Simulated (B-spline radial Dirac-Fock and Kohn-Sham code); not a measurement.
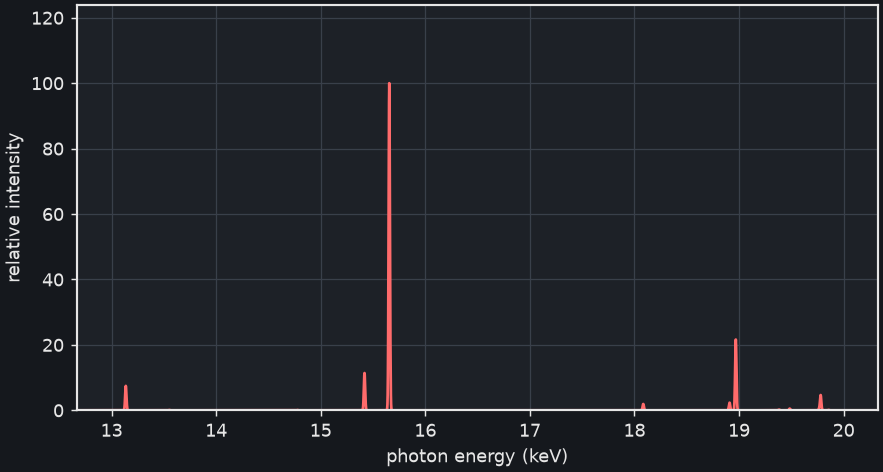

X-ray emission lines that fill an L3 (2p3/2) hole, broadened by a Gaussian of 15 eV full width. Multiplet splitting by the open shell is left out. It refers to Cf⁵⁺ ([Rn] 5f7), inside a Watson sphere of charge −5 and radius 2 Å that stands in for a crystal. The calculation used independent-particle rates on relativistic LDA orbitals of the hole state (multipoles to L = 3), energies from Dirac–Fock ΔSCF (a B-spline radial code).

Which line is the strongest, where is it and what share of the photons does it carry?

Answer. L3-M5 (Lα1) at 15.655 keV, 66.2 % of the radiative decays.

What multipole carries the L3-N7 line?

Answer. E2; it is forbidden as an electric dipole and holds 0.14 % of the emission.

How far apart are L3-M5 (Lα1) and L3-N5 (Lβ2), and what is their intensity ratio?

Answer. 3.31 keV apart, with L3-N5 at 0.22 of the intensity of L3-M5.
